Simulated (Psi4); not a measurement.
**Geometry relaxation, with input and output: BH₂ (part 1 of 3)**

BH₂, multiplicity 2, computed with HF/def2-SVP, UHF (Psi4 1.11).

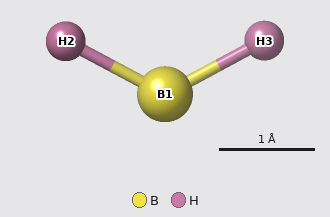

**Figure 1.** The starting structure (ball-and-stick view, seen on its broad side; atoms are numbered from 1 in the order of the input).

The input (calc.inp):
```
memory 1.6 GB

molecule m {
  0 2
  B     -0.116700     0.021700    -0.075300
  H     -1.106200    -0.559500     0.240400
  H     -0.086600     0.872800    -0.906600
  units angstrom
  symmetry c1
}

set {
  basis def2-SVP
  reference uhf
  geom_maxiter 50
}

e_tot, wfn = opt('hf', return_wfn=True)
```

Command:
```bash
psi4 calc.inp calc.out -n 1
```

The program's output:
```
Psi4 1.11 release

gradient() will perform analytic gradient computation.

   => Loading Basis Set <=

    Name: DEF2-SVP
    Role: ORBITAL
    Keyword: BASIS

         ---------------------------------------------------------
                                   SCF
                              UHF Reference
                        1 Threads,   1525 MiB Core
         ---------------------------------------------------------

  ==> Geometry <==

    Molecular point group: c1
    Full point group: Cs

    Geometry (in Angstrom), charge = 0, multiplicity = 2:

       Center              X                  Y                   Z               Mass
    ------------   -----------------  -----------------  -----------------  -----------------
         B           -0.042881098088    -0.075497133243    -0.000000000000    11.009305360000
         H           -0.678399019287     0.930826448829    -0.000000000000     1.007825032230
         H            1.146824676441    -0.106108896578     0.000000000000     1.007825032230

  Running in c1 symmetry.

  Rotational constants: A =     31.43290  B =      7.59155  C =      6.11474 [cm^-1]
  Rotational constants: A = 942334.62646  B = 227588.80104  C = 183315.25190 [MHz]
  Nuclear repulsion =    4.698396483142981

  Charge       = 0
  Multiplicity = 2
  Electrons    = 7
  Nalpha       = 4
  Nbeta        = 3

  ==> Algorithm <==

  SCF Algorithm Type is DF.
  DIIS enabled.
  MOM disabled.
  Fractional occupation disabled.
  Guess Type is SAD.
  Energy threshold   = 1.00e-08
  Density threshold  = 1.00e-08
  Integral threshold = 1.00e-12

  ==> Primary Basis <==

  Basis Set: DEF2-SVP
    Blend: DEF2-SVP
    Number of shells: 12
    Number of basis functions: 24
    Number of Cartesian functions: 25
    Spherical Harmonics?: true
    Max angular momentum: 2

   => Loading Basis Set <=

    Name: (DEF2-SVP AUX)
    Role: JKFIT
    Keyword: DF_BASIS_SCF

  ==> Integral Setup <==

  DFHelper Memory: AOs need 0.001 GiB; user supplied 1.118 GiB.
  SCF_SUBTYPE=INCORE selected. In-core MEM_DF algorithm will be used.
  Using in-core AOs.

  ==> MemDFJK: Density-Fitted J/K Matrices <==

    J tasked:                   Yes
    K tasked:                   Yes
    wK tasked:                   No
    Memory [MiB]:              1144
    Algorithm:                 Core
    Schwarz Cutoff:           1E-12
    Mask sparsity (%):       0.0000
    Fitting Condition:        1E-10

   => Auxiliary Basis Set <=

  Basis Set: (DEF2-SVP AUX)
    Blend: DEF2-UNIVERSAL-JKFIT
    Number of shells: 37
    Number of basis functions: 111
    Number of Cartesian functions: 129
    Spherical Harmonics?: true
    Max angular momentum: 4

  Minimum eigenvalue in the overlap matrix is 2.3313982312E-02.
  Reciprocal condition number of the overlap matrix is 6.2915949037E-03.
    Using symmetric orthogonalization.

  ==> Pre-Iterations <==

  SCF Guess: Superposition of Atomic Densities via on-the-fly atomic UHF (no occupation information).

   -------------------------
    Irrep   Nso     Nmo
   -------------------------
     A         24      24
   -------------------------
    Total      24      24
   -------------------------

  ==> Iterations <==

                           Total Energy        Delta E     RMS |[F,P]|

   @DF-UHF iter SAD:   -25.05030534584236   -2.50503e+01   0.00000e+00
   @DF-UHF iter   1:   -25.72309186085648   -6.72787e-01   3.61056e-03 DIIS/ADIIS
   @DF-UHF iter   2:   -25.73010633071615   -7.01447e-03   9.86322e-04 DIIS/ADIIS
   @DF-UHF iter   3:   -25.73076422314801   -6.57892e-04   2.40495e-04 DIIS/ADIIS
   @DF-UHF iter   4:   -25.73082305810840   -5.88350e-05   8.98489e-05 DIIS
   @DF-UHF iter   5:   -25.73083369296313   -1.06349e-05   2.54993e-05 DIIS
   @DF-UHF iter   6:   -25.73083454666254   -8.53699e-07   7.30160e-06 DIIS
   @DF-UHF iter   7:   -25.73083461938743   -7.27249e-08   2.34998e-06 DIIS
   @DF-UHF iter   8:   -25.73083462681641   -7.42898e-09   5.25714e-07 DIIS
   @DF-UHF iter   9:   -25.73083462710958   -2.93166e-10   7.50970e-08 DIIS
   @DF-UHF iter  10:   -25.73083462711522   -5.64171e-12   1.94498e-08 DIIS
   @DF-UHF iter  11:   -25.73083462711570   -4.79616e-13   3.87107e-09 DIIS
  Energy and wave function converged.

  ==> Post-Iterations <==

   @Spin Contamination Metric:   2.450452375E-03
   @S^2 Expected:                7.500000000E-01
   @S^2 Observed:                7.524504524E-01
   @S   Expected:                5.000000000E-01
   @S   Observed:                5.000000000E-01

    Orbital Energies [Eh]
    ---------------------

    Alpha Occupied:

       1A     -7.650932     2A     -0.693320     3A     -0.519418
       4A     -0.356117

    Alpha Virtual:

       5A      0.053028     6A      0.259879     7A      0.261070
       8A      0.312097     9A      0.393930    10A      0.421833
      11A      0.503873    12A      0.859459    13A      0.882542
      14A      1.144069    15A      1.181553    16A      1.207728
      17A      1.560810    18A      1.562262    19A      1.971417
      20A      1.971798    21A      2.135507    22A      2.290099
      23A      2.839983    24A      2.877491

    Beta Occupied:

       1A     -7.630549     2A     -0.644407     3A     -0.505200

    Beta Virtual:

       4A      0.081900     5A      0.096285     6A      0.265909
       7A      0.294212     8A      0.331141     9A      0.402690
      10A      0.522958    11A      0.537694    12A      0.867823
      13A      0.922566    14A      1.155331    15A      1.261622
      16A      1.274867    17A      1.576822    18A      1.580156
      19A      1.975884    20A      2.000205    21A      2.146685
      22A      2.302486    23A      2.853497    24A      2.885160

    Final Occupation by Irrep:
              A
    DOCC [     3 ]
    SOCC [     1 ]
    NA   [     4 ]
    NB   [     3 ]

  @DF-UHF Final Energy:   -25.73083462711570

   => Energetics <=

    Nuclear Repulsion Energy =              4.6983964831429814
    One-Electron Energy =                 -42.8585196174532399
    Two-Electron Energy =                  12.4292885071945616
    Total Energy =                        -25.7308346271156978

  UHF NO Occupations:
  HONO-2 :    2  A 1.9996094
  HONO-1 :    3  A 1.9991651
  HONO-0 :    4  A 1.0000000
  LUNO+0 :    5  A 0.0008349
  LUNO+1 :    6  A 0.0003906
  LUNO+2 :    7  A 0.0000002
  LUNO+3 :    8  A 0.0000000

Computation Completed

Properties will be evaluated at   0.000000,   0.000000,   0.000000 [a0]

Properties computed using the SCF density matrix

 Multipole Moments:

 ------------------------------------------------------------------------------------
     Multipole            Electronic (a.u.)      Nuclear  (a.u.)        Total (a.u.)
 ------------------------------------------------------------------------------------

 L = 1.  Multiply by 2.5417464519 to convert [e a0] to [Debye]
 Dipole X            :         -0.4121508            0.4800285            0.0678777
 Dipole Y            :         -0.7257574            0.8451458            0.1193884
 Dipole Z            :          0.0000000            0.0000000            0.0000000
 Magnitude           :                                                    0.1373353

 ------------------------------------------------------------------------------------

	total time  =          1 seconds =       0.02 minutes

         ------------------------------------------------------------
                                   SCF GRAD
         ------------------------------------------------------------

  ==> Geometry <==

    Molecular point group: c1
    Full point group: Cs

    Geometry (in Angstrom), charge = 0, multiplicity = 2:

       Center              X                  Y                   Z               Mass
    ------------   -----------------  -----------------  -----------------  -----------------
         B           -0.042881098088    -0.075497133243    -0.000000000000    11.009305360000
         H           -0.678399019287     0.930826448829    -0.000000000000     1.007825032230
         H            1.146824676441    -0.106108896578     0.000000000000     1.007825032230

  Nuclear repulsion =    4.698396483142981

  ==> Basis Set <==

  Basis Set: DEF2-SVP
    Blend: DEF2-SVP
    Number of shells: 12
    Number of basis functions: 24
    Number of Cartesian functions: 25
    Spherical Harmonics?: true
    Max angular momentum: 2

  ==> DFJKGrad: Density-Fitted SCF Gradients <==

    Gradient:                    1
    J tasked:                  Yes
    K tasked:                  Yes
    wK tasked:                  No
    Integrals threads:           1
    Memory [MiB]:             1144
    Schwarz Cutoff:          1E-12
    Fitting Condition:       1E-10

   => Auxiliary Basis Set <=

  Basis Set: (DEF2-SVP AUX)
    Blend: DEF2-UNIVERSAL-JKFIT
    Number of shells: 37
    Number of basis functions: 111
    Number of Cartesian functions: 129
    Spherical Harmonics?: true
    Max angular momentum: 4

  -Total Gradient:
     Atom            X                  Y                   Z
    ------   -----------------  -----------------  -----------------
       1       -0.001421072544    -0.002592668800     0.000000000000
       2        0.004311318000    -0.000735550047    -0.000000000000
       3       -0.002890245456     0.003328218847     0.000000000000

	total time  =          0 seconds =       0.00 minutes

    			-----------------------------------------

    			 OPTKING 3.0: for geometry optimizations

    			        with contributions from

    			-----------------------------------------

	                            ===> Fragment 1 <==

	 Z (Atomic Numbers)          Masses                          Geom
	       5.000000            11.009305         -0.08103353 -0.14266891 -0.00000000
	       1.000000             1.007825         -1.28198835  1.75900706 -0.00000000
	       1.000000             1.007825          2.16718455 -0.20051675  0.00000000

	 - Coordinate -           - BOHR/RAD -       - ANG/DEG -
	 R(1,2)           =         2.249147           1.190198
	 R(1,3)           =         2.248962           1.190100
	 B(2,1,3)         =         2.159798         123.747337

	        --- Internal Coordinate Step in ANG or DEG, aJ/ANG or AJ/DEG ---
	-------------------------------------------------------------------------------
	           Coordinate      Previous         Force          Change          New
	           ----------      --------        ------          ------        ------
	               R(1,2)       1.19020        0.02409        0.00608       1.19628
	               R(1,3)       1.19010        0.02451        0.00619       1.19629
	             B(2,1,3)     123.74734        0.00056        2.61306     126.36039
	-------------------------------------------------------------------------------

	                                 ==> Convergence Check <==

	Measures of convergence in internal coordinates in au.

	Criteria marked as inactive (o), active & met (*), and active & unmet ( ).

	----------------------------------------------------------------------------------------------~
	   Step    Total Energy     Delta E     Max Force     RMS Force      Max Disp      RMS Disp   ~
	----------------------------------------------------------------------------------------------~
	  Convergence Criteria     1.00e-06 *    3.00e-04 *             o    1.20e-03 *             o~
	----------------------------------------------------------------------------------------------~
	     1     -25.73083463   -2.57e+01      7.32e-03      4.86e-03 o    4.56e-02      2.80e-02 o  ~
	----------------------------------------------------------------------------------------------

Next Geometry in Ang
	Fragment 1 (Ang)

	    B  -0.0358949885  -0.0631268544  -0.0000000000
	    H  -0.6975432916   0.9335222878  -0.0000000000
	    H   1.1589828392  -0.1211750144   0.0000000000

    Structure for next step:
    Molecular point group: c1
    Full point group: Cs

    Geometry (in Angstrom), charge = 0, multiplicity = 2:

    B           -0.041259416655    -0.072625627837    -0.000000000000
    H           -0.702907719805     0.924023514424    -0.000000000000
    H            1.153618411053    -0.130673787786     0.000000000000

gradient() will perform analytic gradient computation.

  ==> Geometry <==

    Molecular point group: c1
    Full point group: Cs

    Geometry (in Angstrom), charge = 0, multiplicity = 2:

       Center              X                  Y                   Z               Mass
    ------------   -----------------  -----------------  -----------------  -----------------
         B           -0.041259416655    -0.072625627837    -0.000000000000    11.009305360000
         H           -0.702907719805     0.924023514424    -0.000000000000     1.007825032230
         H            1.153618411053    -0.130673787786     0.000000000000     1.007825032230

  Running in c1 symmetry.

  Rotational constants: A =     33.96392  B =      7.33778  C =      6.03413 [cm^-1]
  Rotational constants: A = 1018212.85215  B = 219981.04105  C = 180898.58499 [MHz]
  Nuclear repulsion =    4.671343439311113

  Charge       = 0
  Multiplicity = 2
  Electrons    = 7
  Nalpha       = 4
  Nbeta        = 3

  ==> Algorithm <==

  SCF Algorithm Type is DF.
  DIIS enabled.
  MOM disabled.
  Fractional occupation disabled.
  Guess Type is READ.
  Energy threshold   = 1.00e-08
  Density threshold  = 1.00e-08
  Integral threshold = 1.00e-12

   => Loading Basis Set <=

    Name: DEF2-SVP
    Role: ORBITAL
    Keyword: BASIS

  Reading orbitals from file scr/calc.m.4084876.180.npy, no projection.

   => Auxiliary Basis Set <=

  Basis Set: (DEF2-SVP AUX)
    Blend: DEF2-UNIVERSAL-JKFIT
    Number of shells: 37
    Number of basis functions: 111
    Number of Cartesian functions: 129
    Spherical Harmonics?: true
    Max angular momentum: 4

  Minimum eigenvalue in the overlap matrix is 2.4822335430E-02.
  Reciprocal condition number of the overlap matrix is 6.7388815306E-03.
    Using symmetric orthogonalization.

  ==> Pre-Iterations <==

  SCF Guess: Orbitals guess was supplied from a previous computation.

   -------------------------------------------------------
    Irrep   Nso     Nmo     Nalpha   Nbeta   Ndocc  Nsocc
   -------------------------------------------------------
     A         24      24       4       3       3       1
   -------------------------------------------------------
    Total      24      24       4       3       3       1
   -------------------------------------------------------

  ==> Iterations <==

                           Total Energy        Delta E     RMS |[F,P]|

   @DF-UHF iter   0:   -25.72758377201384   -2.57276e+01   4.96570e-04
   @DF-UHF iter   1:   -25.73106762617039   -3.48385e-03   8.89513e-05 DIIS
   @DF-UHF iter   2:   -25.73107344095494   -5.81478e-06   3.52879e-05 DIIS
   @DF-UHF iter   3:   -25.73107479050718   -1.34955e-06   1.36465e-05 DIIS
   @DF-UHF iter   4:   -25.73107503262296   -2.42116e-07   2.53048e-06 DIIS
   @DF-UHF iter   5:   -25.73107503980842   -7.18546e-09   5.26611e-07 DIIS
   @DF-UHF iter   6:   -25.73107504012291   -3.14483e-10   1.12015e-07 DIIS
   @DF-UHF iter   7:   -25.73107504013787   -1.49676e-11   3.12774e-08 DIIS
   @DF-UHF iter   8:   -25.73107504013890   -1.02673e-12   1.07390e-08 DIIS
   @DF-UHF iter   9:   -25.73107504013906   -1.56319e-13   2.93418e-09 DIIS
  Energy and wave function converged.

  ==> Post-Iterations <==

   @Spin Contamination Metric:   2.563875051E-03
   @S^2 Expected:                7.500000000E-01
   @S^2 Observed:                7.525638751E-01
   @S   Expected:                5.000000000E-01
   @S   Observed:                5.000000000E-01

    Final Occupation by Irrep:
              A
    DOCC [     3 ]
    SOCC [     1 ]
    NA   [     4 ]
    NB   [     3 ]

  @DF-UHF Final Energy:   -25.73107504013906

   => Energetics <=

    Nuclear Repulsion Energy =              4.6713434393111131
    One-Electron Energy =                 -42.8070000323069166
    Two-Electron Energy =                  12.4045815528567438
    Total Energy =                        -25.7310750401390571

  UHF NO Occupations:
  HONO-2 :    2  A 1.9996314
  HONO-1 :    3  A 1.9990864
  HONO-0 :    4  A 1.0000000
  LUNO+0 :    5  A 0.0009136
  LUNO+1 :    6  A 0.0003686
  LUNO+2 :    7  A 0.0000002
  LUNO+3 :    8  A 0.0000000

Computation Completed

Properties will be evaluated at   0.000000,   0.000000,   0.000000 [a0]

Properties computed using the SCF density matrix

 Multipole Moments:

 ------------------------------------------------------------------------------------
     Multipole            Electronic (a.u.)      Nuclear  (a.u.)        Total (a.u.)
 ------------------------------------------------------------------------------------

 L = 1.  Multiply by 2.5417464519 to convert [e a0] to [Debye]
 Dipole X            :         -0.3897867            0.4618748            0.0720880
 Dipole Y            :         -0.6861028            0.8130010            0.1268982
 Dipole Z            :          0.0000000            0.0000000            0.0000000
 Magnitude           :                                                    0.1459446

 ------------------------------------------------------------------------------------

	total time  =          0 seconds =       0.00 minutes

         ------------------------------------------------------------
                                   SCF GRAD
         ------------------------------------------------------------

  ==> Geometry <==

    Molecular point group: c1
    Full point group: Cs

    Geometry (in Angstrom), charge = 0, multiplicity = 2:
```

Cost: the Psi4 run behind this (3 atoms in its input) took 5.7 s on one thread of AMD EPYC 7R43 (Zen 3). The host was shared, so the time is rough.
